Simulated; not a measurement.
## LaBrCl: single-point calculation

LaBrCl (slab, 3 atoms in the cell), computed with DFT, PBE, dispersion d3bj, plane waves, PAW, Ueff = 2 eV on La f, spin-polarised.

Figures and captions count atoms from 1; the log counts them from 0 in places.

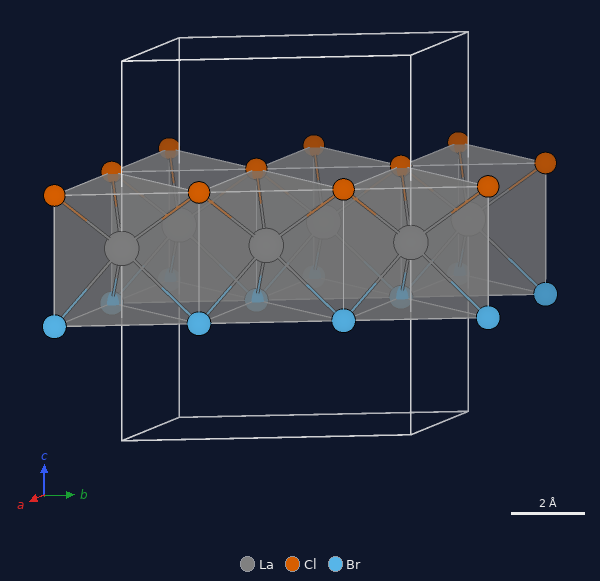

**Figure 1.** The input geometry (polyhedral view of the 1 × 2 repeat of the cell, with the vacuum cut short, seen slightly off an axis; polyhedra are completed across the faces of the cell).

Key numbers:

```csv
quantity,value
outcome,converged
electrons treated,25
free energy,−10119.0301 eV
Fermi energy,−3.918 eV
gap on the k-point mesh,0.59 eV
net moment of the cell,1.00 μB
integrated absolute moment,1.01 μB
largest force (length of the vector),0.073 eV/Å
hardware,"4 threads of INTEL XEON PLATINUM @ 2.30GHz (Emerald Rapids), 24 GiB of memory available, shared host"
wall time,8.3 s (CPU time 30 s)
peak memory,0.99 GiB
```

Notes:

Settings chosen away from the usual ones: hamiltonian.hubbard set to {"sites": [{"species": "La", "l": "f", "u_eff": 2.0}], "double_counting": "fll"}.

Input:
```yaml
crystal:
  lattice:
    - [4.0395347197, 0.0, 0.0]
    - [-2.0197673598, 3.4983396867, 0.0]
    - [0.0, 0.0, 32.0]
  atoms:
    - { symbol: La, position: [0.0, 0.0, 0.5022251052], spin: 0.36 }
    - { symbol: Cl, position: [0.3333333333, 0.6666666667, 0.5566547632] }
    - { symbol: Br, position: [0.3333333333, 0.6666666667, 0.4411201316] }
  periodic: [true, true, false]
basis:
  ecutwfc: 420
kpoints:
  mp_grid: { grid: [9, 9, 1] }
hamiltonian:
  xc: pbe
  dispersion: d3bj
  hubbard: { sites: [{ species: La, l: f, u_eff: 2.0 }], double_counting: fll }
scf:
  occupations: { method: gaussian, width: 0.02 }
  lower_state_search: "off"
output:
  forces: true
  eigenvalues: true
  stress: true
magnetization:
  spin_polarized: true
efield:
  axis: 3
  amplitude: 0.1
```

Launched with:
```bash
dft run input.yaml --threads 4 --pin off --max-ram 10240MiB --backend cpu --events-out ev --progress --plain --runs-dir out
```

Output:
```
La: projections on atomic orbitals take those of the free atom [Kr 4d10] 4f0 5s2 5p6 5d1 6s2, of charge +0.00 (hamiltonian.pseudopotentials.projection_atoms); the dataset's partial waves leave at most 1.9e-5 of an orbital's norm unspanned inside its sphere
Cl: projections on atomic orbitals take those of the free atom [Ne] 3s2 3p5, of charge +0.00 (hamiltonian.pseudopotentials.projection_atoms); the dataset's partial waves leave at most 2.1e-7 of an orbital's norm unspanned inside its sphere
Br: projections on atomic orbitals take those of the free atom [Ar 3d10] 4s2 4p5, of charge +0.00 (hamiltonian.pseudopotentials.projection_atoms); the dataset's partial waves leave at most 2.8e-6 of an orbital's norm unspanned inside its sphere
Engine: dft, x86_64-unknown-linux-gnu
Pseudopotentials: kind: paw
Pseudopotential: La, paw, valence charge 11, recommended cutoff 420 eV (normal), La.paw
Pseudopotential: Cl, paw, valence charge 7, recommended cutoff 420 eV (normal), Cl.paw
Pseudopotential: Br, paw, valence charge 7, recommended cutoff 420 eV (normal), Br.paw
Functional definition: PBE
  parameter kappa = 0.804
  parameter beta = 0.06672455060314922
  exchange = pbe_x(kappa = kappa, mu = beta*pi^2/3)
  correlation = pbe_c(beta = beta)
Crystal: 3 atoms, lattice volume = 452.213 Å³
Basis set: ecut = 420 eV, 8867 PW (Γ), exchange–correlation on 60×60×432 points (8 copies of the dense FFT grid, shifted against one another)
Bands: 17, of which v1, the nominal top of the filled ones, is band 13 counted from 1 (12 counted from 0)
Symmetry: 6 space group operations
k-points: 12 of 81 (time reversal used)
Non-local potential: La, projectors of the file, l = 0: 3, l = 1: 2, l = 2: 2, l = 3: 3
Non-local potential: Cl, projectors of the file, l = 0: 2, l = 1: 2, l = 2: 2
Non-local potential: Br, projectors of the file, l = 0: 2, l = 1: 2, l = 2: 2
PAW form: soft (Blöchl's): semilocal exchange-correlation on the pseudo side does not see the compensation charge
PAW one-centre angular grid: La, 590 points (default); XC on 64 Gauss nodes
PAW one-centre angular grid: Cl, 110 points (default); XC on 64 Gauss nodes
PAW one-centre angular grid: Br, 110 points (default); XC on 64 Gauss nodes
Initial density: superposition of atomic densities (neutral atoms: chi_scale 0, normalization atom, screened)
Starting moments: Σ|m| = 0.36 μB on 1 of 3 sites
Initial wavefunctions: pseudopotential atomic-orbital guess
Functional: x = pbe(κ = 0.804, μ = 0.2195149727645171), c = pbe(β = 0.06672455060314922)
SCF iter   1: F=—  HF=-10119.133585 eV  |F-HF|=—  |Δ(HF+E_count)|=         —  Δρ=5.84e-3 (↑5.84e-3 ↓5.02e-3)  dr2=1.07e0  dr2_m=1.33e-2  M=0.335 μB ∫|m|=0.337 μB  β_m=0.30  ethr=3.10e-3  p=0.043 e·Å  V_vac-E_F(+/−)=5.99/4.81 eV  ⟨swp⟩=10.7  Hψ=3223  notcnv=0
efield: sawtooth ramp at fractional position 0.7801 (placed from the atoms, in the widest stretch of the axis that holds none; the zero of the levels goes with the place), width 0.4375; the density the first Hamiltonian is built on has a dipole p = 0.043 e·Å; `efield.dipole_correction` is off, so that where the cell repeats along the axis the dipole's images put a field D = 1.72e-2 V/Å through it; the planar-averaged density in the ramp window peaks in size at 1.6e-7 e/Å³
preconditioner: auto → none  [metal: Δε(μ)=0.027 eV  Ē_g=6.339 eV  σ=0.020 eV  W_gap=0.48  n_scr=16 (ndim 8)  ℏωp=6.3 eV  f_vac=0.757  D(μ)=8.35/eV (n_scr^D=36)  sad-step TF]
SCF iter   2: F=—  HF=-10118.997847 eV  |F-HF|=—  |Δ(HF+E_count)|=   1.36e-1  Δρ=4.25e-3 (↑4.25e-3 ↓3.64e-3)  dr2=6.59e-1  dr2_m=8.64e-3  M=0.484 μB ∫|m|=0.485 μB  β_m=0.30  ethr=3.10e-3  p=0.043 e·Å  V_vac-E_F(+/−)=5.92/4.74 eV  ⟨swp⟩=2.6  Hψ=736  notcnv=0  defer=8
SCF iter   3: F=—  HF=-10118.888300 eV  |F-HF|=—  |Δ(HF+E_count)|=   1.10e-1  Δρ=2.56e-3 (↑2.56e-3 ↓2.52e-3)  dr2=6.80e-2  dr2_m=1.28e-2  M=0.723 μB ∫|m|=0.724 μB  β_m=1.00  ethr=2.64e-3  p=0.041 e·Å  V_vac-E_F(+/−)=5.04/3.83 eV  ⟨swp⟩=5.5  Hψ=1066  notcnv=0  defer=10
SCF iter   4: F=—  HF=-10118.996626 eV  |F-HF|=—  |Δ(HF+E_count)|=   1.08e-1  Δρ=1.74e-3 (↑1.74e-3 ↓1.42e-3)  dr2=1.82e-2  dr2_m=7.31e-3  M=1.000 μB ∫|m|=1.004 μB  β_m=1.00  ethr=2.72e-4  p=0.035 e·Å  V_vac-E_F(+/−)=4.90/3.62 eV  ⟨swp⟩=4.9  Hψ=1282  notcnv=0  defer=8
SCF iter   5: F=—  HF=-10119.028993 eV  |F-HF|=—  |Δ(HF+E_count)|=   3.24e-2  Δρ=4.22e-4 (↑4.22e-4 ↓2.98e-4)  dr2=1.81e-3  dr2_m=2.15e-4  M=1.000 μB ∫|m|=1.012 μB  β_m=0.30  ethr=7.30e-5  p=0.041 e·Å  V_vac-E_F(+/−)=4.52/3.32 eV  ⟨swp⟩=5.2  Hψ=1102  notcnv=0  defer=11
SCF iter   6: F=—  HF=-10119.029577 eV  |F-HF|=—  |Δ(HF+E_count)|=   5.84e-4  Δρ=2.72e-4 (↑2.72e-4 ↓1.99e-4)  dr2=6.69e-4  dr2_m=1.12e-4  M=1.000 μB ∫|m|=1.012 μB  β_m=1.00  ethr=7.25e-6  p=0.037 e·Å  V_vac-E_F(+/−)=4.52/3.26 eV  ⟨swp⟩=4.1  Hψ=981  notcnv=0  defer=12
SCF iter   7: F=—  HF=-10119.029905 eV  |F-HF|=—  |Δ(HF+E_count)|=   3.28e-4  Δρ=1.13e-4 (↑1.13e-4 ↓8.31e-5)  dr2=1.29e-4  dr2_m=7.39e-6  M=1.000 μB ∫|m|=1.013 μB  β_m=0.30  ethr=2.68e-6  p=0.040 e·Å  V_vac-E_F(+/−)=4.50/3.29 eV  ⟨swp⟩=3.4  Hψ=857  notcnv=0  defer=12
SCF iter   8: F=—  HF=-10119.029985 eV  |F-HF|=—  |Δ(HF+E_count)|=   7.96e-5  Δρ=4.39e-5 (↑4.17e-5 ↓4.39e-5)  dr2=1.61e-5  dr2_m=3.82e-6  M=1.000 μB ∫|m|=1.013 μB  β_m=1.00  ethr=5.16e-7  p=0.040 e·Å  V_vac-E_F(+/−)=4.49/3.27 eV  ⟨swp⟩=2.9  Hψ=858  notcnv=0  defer=10
SCF iter   9: F=—  HF=-10119.030078 eV  |F-HF|=—  |Δ(HF+E_count)|=   9.31e-5  Δρ=2.21e-5 (↑2.21e-5 ↓1.76e-5)  dr2=7.44e-6  dr2_m=1.68e-7  M=1.000 μB ∫|m|=1.014 μB  β_m=0.30  ethr=6.44e-8  p=0.040 e·Å  V_vac-E_F(+/−)=4.50/3.27 eV  ⟨swp⟩=3.0  Hψ=819  notcnv=0  defer=10
SCF iter  10: F=—  HF=-10119.030080 eV  |F-HF|=—  |Δ(HF+E_count)|=   2.03e-6  Δρ=7.81e-6 (↑7.81e-6 ↓5.61e-6)  dr2=3.38e-7  dr2_m=9.47e-8  M=1.000 μB ∫|m|=1.014 μB  β_m=0.30  ethr=2.97e-8  p=0.040 e·Å  V_vac-E_F(+/−)=4.50/3.27 eV  ⟨swp⟩=3.5  Hψ=897  notcnv=0  defer=11
Mixer restart at iter 10: flushing history
spin-set hold released at iteration 10 (settled: charge residual and site-moment steps within their bounds): the magnetisation degrees of freedom join the quasi-Newton model from the next iteration; the mixer history was flushed
SCF iter  11: F=—  HF=-10119.030081 eV  |F-HF|=—  |Δ(HF+E_count)|=   1.70e-6  Δρ=5.73e-6 (↑5.73e-6 ↓4.09e-6)  dr2=1.52e-7  dr2_m=5.47e-8  M=1.000 μB ∫|m|=1.014 μB  β_m=0.65  ethr=4.00e-10  p=0.040 e·Å  V_vac-E_F(+/−)=4.50/3.27 eV  ⟨swp⟩=15.9  Hψ=2980  notcnv=0
SCF iter  12: F=—  HF=-10119.030083 eV  |F-HF|=—  |Δ(HF+E_count)|=   1.99e-6  Δρ=2.25e-6 (↑2.25e-6 ↓1.81e-6)  dr2=2.16e-7  dr2_m=2.59e-9  M=1.000 μB ∫|m|=1.014 μB  β_m=0.50  ethr=4.00e-10  p=0.040 e·Å  V_vac-E_F(+/−)=4.50/3.27 eV  ⟨swp⟩=8.5  Hψ=2221  notcnv=0
iter 13 did not close the SCF: its close was put off for a magnetic moment that had not settled (scf_convergence_deferred on its scf_iter line)
SCF iter  13: F=-10119.030083 eV  HF=-10119.030083 eV  |F-HF|=6.44e-9  |Δ(HF+E_count)|=   5.20e-8  Δρ=8.46e-7 (↑8.46e-7 ↓5.44e-7)  dr2=1.18e-8  dr2_m=1.28e-9  M=1.000 μB ∫|m|=1.014 μB  β_m=0.48  ethr=4.00e-10  p=0.040 e·Å  V_vac-E_F(+/−)=4.50/3.27 eV  ⟨swp⟩=3.8  Hψ=1805  notcnv=0
iter 14 did not close the SCF: its close was put off for a magnetic moment that had not settled (scf_convergence_deferred on its scf_iter line)
SCF iter  14: F=-10119.030083 eV  HF=-10119.030083 eV  |F-HF|=6.31e-10  |Δ(HF+E_count)|=  3.82e-10  Δρ=4.54e-7 (↑4.54e-7 ↓3.02e-7)  dr2=8.70e-10  dr2_m=4.73e-10  M=1.000 μB ∫|m|=1.014 μB  β_m=0.66  ethr=4.71e-11  p=0.040 e·Å  V_vac-E_F(+/−)=4.50/3.27 eV  ⟨swp⟩=2.6  Hψ=1467  notcnv=0
SCF iter  15: F=-10119.030083 eV  HF=-10119.030083 eV  |F-HF|=7.21e-9  |Δ(HF+E_count)|=   2.42e-9  Δρ=2.72e-7 (↑2.72e-7 ↓2.20e-7)  dr2=7.70e-9  dr2_m=6.03e-11  M=1.000 μB ∫|m|=1.014 μB  ethr=3.48e-12  p=0.040 e·Å  V_vac-E_F(+/−)=4.50/3.27 eV  ⟨swp⟩=2.8  Hψ=1593  notcnv=0
SCF 1 converged in 15 iterations: F = -10119.030083 eV  dr2 = 7.70e-9
  greatest PAW one-centre occupation: 0.972 electrons in one spin orbital (limit 2), on the La atom at site 0 (counted from 0), in its partial waves of l = 0
```

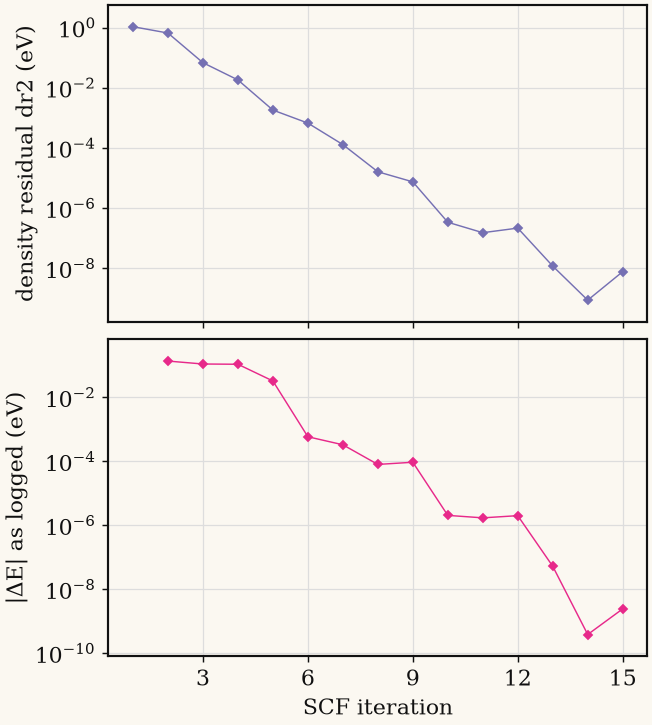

**Figure 2.** Convergence of the self-consistent field: density residual dr2 and size of the energy change against the SCF iteration. The residual comes down, with one marked jump up, by a factor of about 9, at step 15.

```
SCF converged after 15 iterations
Magnetization: 1.0000 μB (13.0000 up, 12.0000 down)
Absolute magnetization: 1.0138 μB (∫|ρ↑−ρ↓|, with the PAW one-centre terms)
Spin contamination: 0.0021 ħ² per cell (⟨S²⟩ above its minimum at these occupations)
Per-site moments (μB) at R_I (Å): [(0.30761676649435366, 1.200720119655615), (0.027422844671143382, 1.200720119655615), (0.016767253288020326, 1.2554313774011963)]
Free energy (F): -10119.030083 eV
Harris-Foulkes:  -10119.030083 eV  (|F-HF|=7.21e-9)
Internal energy: -10119.030083 eV  (E = F + TS)
E sigma→0 (E₀):  -10119.030083 eV
Fermi energy:    -3.917620 eV
Dipole field:    D = 0.015984 V/Å  (p = 0.039945 e·Å, saw-weighted)
Work function:   not extracted (applied field tilts the vacuum); planar V_es + V_field profile in the machine report
Levels:          The Fermi level and band energies are counted from a zero that moves with the ramp; work functions are not
--- Per-component energies (eV) ---
  E_band       = -397.698124
  E_kinetic    = 487.259600
  E_local      = -25947.697319  (includes V_loc(G=0)·N_el)
  E_nonlocal   = 193.476427
  E_hartree    = 12657.323160
  E_xc         = -511.601435
  E_vxc        = -373.933299  (∫ρ·V_xc dr)
  E_hubbard    = 0.148573  (on-site DFT+U / exact-exchange correction)
  E_vhub       = 0.146196  (the Hubbard potential's part of the band-sum identity)
  E_paw        = -8321.961017  (= ΣΔE_a)
  E_vpaw       = -71.710942  (= ΣTr[D̂ρ^β])
  E_aug_tail   = 0.000089  (compensation charges beyond the density's cutoff)
  E_efield     = -0.003995  (sawtooth field / dipole correction)
  E_vefield    = 0.113491  (∫n·V_field dr)
  E_ewald      = 11324.587290
  E_disp       = -0.561458  (pairwise vdW)
  E_smearing   = -0.000000  (= −TS)
  E_closure    = -0.000000  (closes the sum)
  Σ components = -10119.030083   (vs F -10119.030083, Δ=0.00e0)
--- Forces (eV/Å), atoms counted from 1 ---
  atom   1  La    -0.00000000    -0.00000000     0.03562074
  atom   2  Cl    -0.00000000    -0.00000000     0.03755445
  atom   3  Br    -0.00000000    -0.00000000    -0.07319429
  max |Σ_I F_I| component: 1.91e-5 eV/Å
--- 2D stress c σ (N/m, compression-positive) ---
        0.071336      -0.000000       0.000000
        0.000000       0.071336       0.000000
        0.000000       0.000000       0.000000
  P = ½ c Tr σ = 0.0713 N/m
--- Band table (eV; the first three rows and the last of 24) ---
  k-point 0 ↑: bands = ["-37.9397", "-22.4574", "-21.3901", "-21.3901", "-20.7351", "-19.6248", "-9.9418", "-8.9476", "-8.9476", "-8.3044", "-7.9866", "-7.9866", "-4.2876", "-3.0221", "-2.7830", "-2.7830", "-2.2202"]
  k-point 1 ↑: bands = ["-37.9323", "-22.4020", "-21.6225", "-21.4089", "-20.5419", "-19.6851", "-9.8385", "-9.0872", "-8.9489", "-8.4015", "-8.0637", "-8.0173", "-4.3386", "-2.8635", "-2.7491", "-2.7394", "-2.2997"]
  k-point 2 ↑: bands = ["-37.9136", "-22.2624", "-21.9834", "-21.4559", "-20.2744", "-19.8407", "-9.6532", "-9.3145", "-8.9746", "-8.7312", "-8.1521", "-8.0727", "-4.5345", "-2.7404", "-2.6406", "-2.4333", "-2.3821"]
  k-point 11 ↓: bands = ["-37.6578", "-22.2470", "-21.4713", "-21.4264", "-20.4780", "-19.6188", "-9.7116", "-9.3315", "-9.1054", "-8.7680", "-8.4549", "-8.4252", "-3.0339", "-2.4543", "-2.2783", "-2.2599", "-2.0922"]
Occupation matrices written to [file]
```

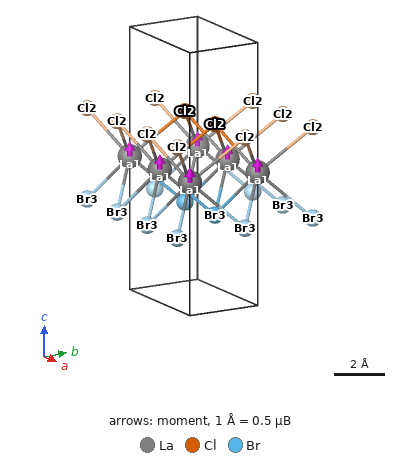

**Figure 3.** Magnetic moments of the sites as pink arrows (ball-and-stick view of the 2 × 1 repeat of the cell, with the vacuum cut short, seen slightly off an axis; neighbours outside the cell are drawn fainter; atoms are numbered from 1 in the order of the input); small moments hardly show. The run is collinear, so the axis drawn is arbitrary. Site moments: La1 (0.31 μB). They are counted near the atoms and needn't add up to the moment of the cell.
